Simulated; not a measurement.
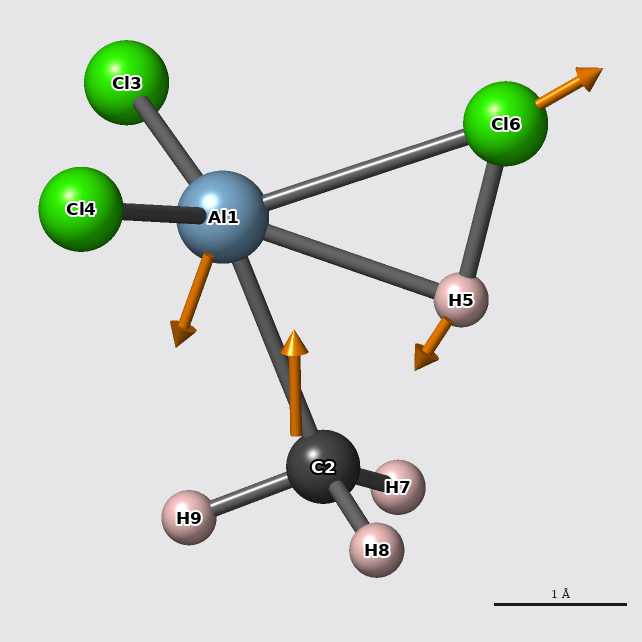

Arrows show the forces on the atoms, 1 Å of arrow for 1 eV/Å; forces under a tenth of the largest aren't drawn. Level of theory: PBE0-D4/def2-SVP.

Along which bond is the force strongest?

Answer. Al1–C2, now 2.093 Å: the forces pull its atoms together, so a first step downhill shortens it.

List the force components in the frame of the picture (x right, y up, z towards the viewer), in eV/Å.

| atom | Fx | Fy | Fz |
| --- | --- | --- | --- |
| Al1 | −0.25 | −0.71 | −0.22 |
| C2 | −0.02 | 0.81 | 0.22 |
| Cl3 | 0.01 | −0.01 | 0.02 |
| Cl4 | 0.01 | 0.00 | −0.02 |
| H5 | −0.26 | −0.39 | −0.13 |
| Cl6 | 0.50 | 0.28 | 0.13 |
| H7 | −0.01 | 0.01 | 0.00 |
| H8 | −0.01 | 0.01 | 0.00 |
| H9 | 0.03 | 0.01 | 0.01 |

The PBE0-D4/def2-SVP run behind this (9 atoms in its input) needed 26 s of wall time on 8 threads of Arm Neoverse V2. The host was shared, so the time is rough. The program was a development build.
